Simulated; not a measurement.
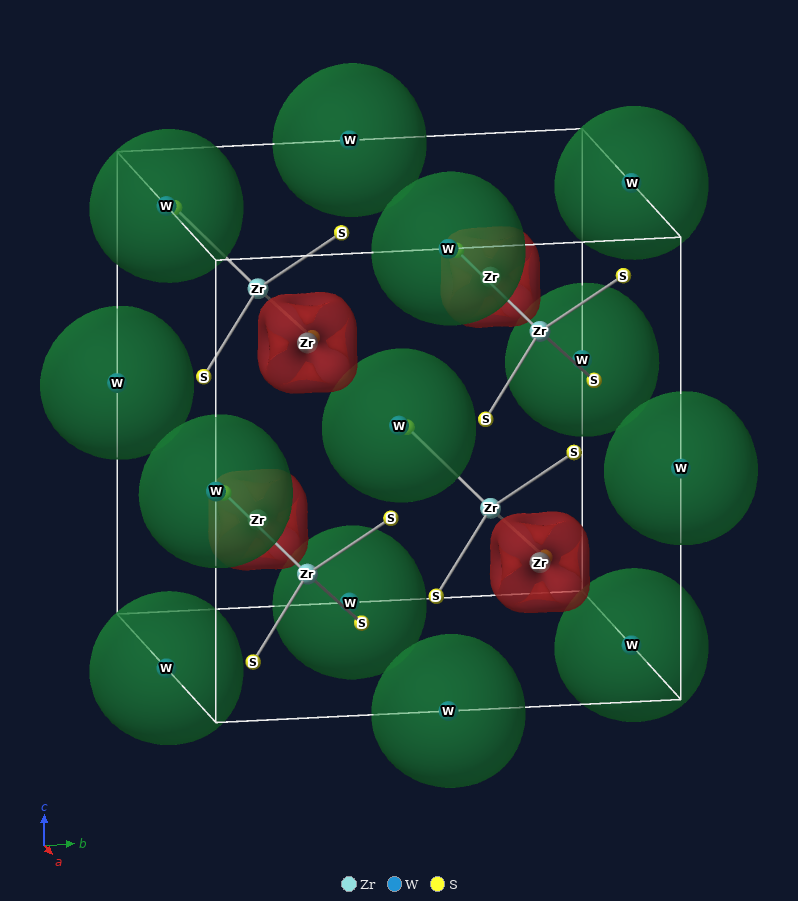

Figure. Zr₂WS₄. Isosurfaces of the spin density at +0.08 (green) and −0.08 e/Å³ (red), seen slightly off an axis. Sticks mark near contacts.

Space group F-43m; a structure generated by program, which may or may not match a known phase; spin-polarised.

All numbers below come from DFT PBE, scalar-relativistic, plane waves, PAW.

The density is the valence pseudo-density of a PAW calculation; it isn't the true density close to the nuclei.

### Where is the spin, and how is it ordered?

The largest spin moments sit on W: +3.8 μB (×4) in one cell of 28 atoms, with smaller moments on other sites: Zr (up to −0.90 μB): parallel moments on the main sites in this solution. The cell of the calculation (7 atoms) carries 3.2 μB of net spin moment.

The PBE cell relaxation behind this (7 atoms in its input) took 2.1 min of wall time on one thread of Intel Xeon Platinum 8488C (Sapphire Rapids), with a peak memory of 0.73 GiB. The host was shared, so the time is rough. The program was a development build.
